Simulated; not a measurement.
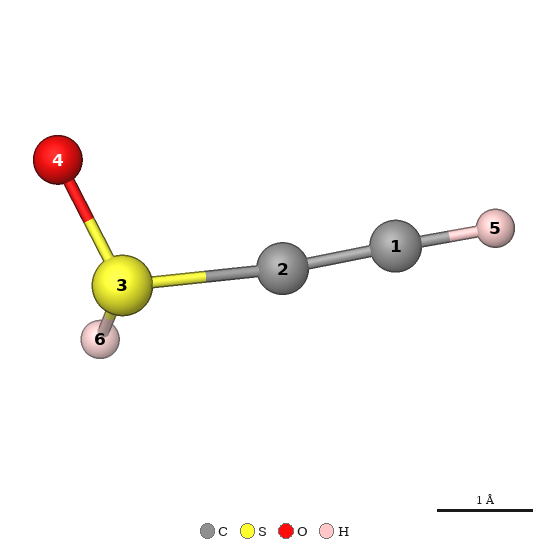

Orthographic view. Depth is shown by fading: the farther an atom, the more it takes the colour of the background. The geometry was computed by an optimisation with PBE-D4/def2-SVP. No frequency run is at hand to confirm it as a minimum.

Give the distance matrix in Å.

```
atom    C1    C2    S3    O4    H5    H6
  C1  0.00                              
  C2  1.23  0.00                        
  S3  2.98  1.77  0.00                  
  O4  3.76  2.71  1.50  0.00            
  H5  1.08  2.31  4.06  4.76  0.00      
  H6  3.38  2.24  1.42  2.39  4.42  0.00
```

The calculation behind this (6 atoms in its input) took 7.5 s (wall time) on 2 threads of AMD EPYC 7R13. The host was shared with other jobs. The program was a development build.
